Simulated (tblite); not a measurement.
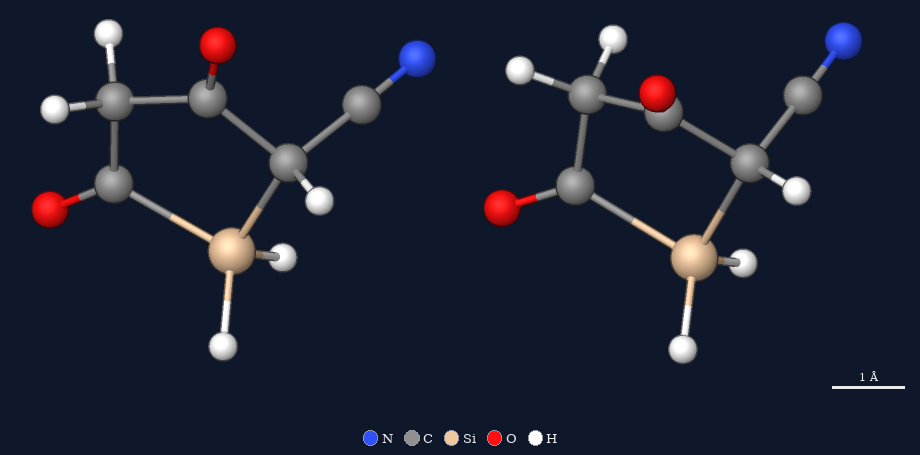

Two geometries of C$_{5}$H$_{5}$NO$_{2}$Si, drawn at one scale. One is the start of a relaxation, the other its converged end. Style: ball-and-stick. Shown from a free direction.

Method: GFN2-xTB geometry optimisation, gas phase (tblite 0.8.0). 

### Which geometry has the lower energy?

The right one is the relaxed one. Over 62 geometry steps the energy falls by 7.04 kcal/mol. The largest move after the best rigid fit is that of an O atom, 0.81 Å. Largest moves by element: O 0.81 Å, H 0.66 Å, N 0.55 Å, C 0.30 Å, Si 0.10 Å. Among the contacts that change: C–Si 1.878 → 1.932 Å, C–Si 1.894 → 1.938 Å, H–Si 1.497 → 1.456 Å, C–C 1.466 → 1.431 Å. Among the angles between lasting bonds that change: Si–C–O 120.9° → 127.4°, Si–C–H 109.7° → 115.9°, C–C–C 116.4° → 110.8°. Groups turn about C–C by about 40°, C–C by about 30°, C–C by about 25°. The run took 0.67 s on 1 thread of Arm Neoverse N1 (shared host).
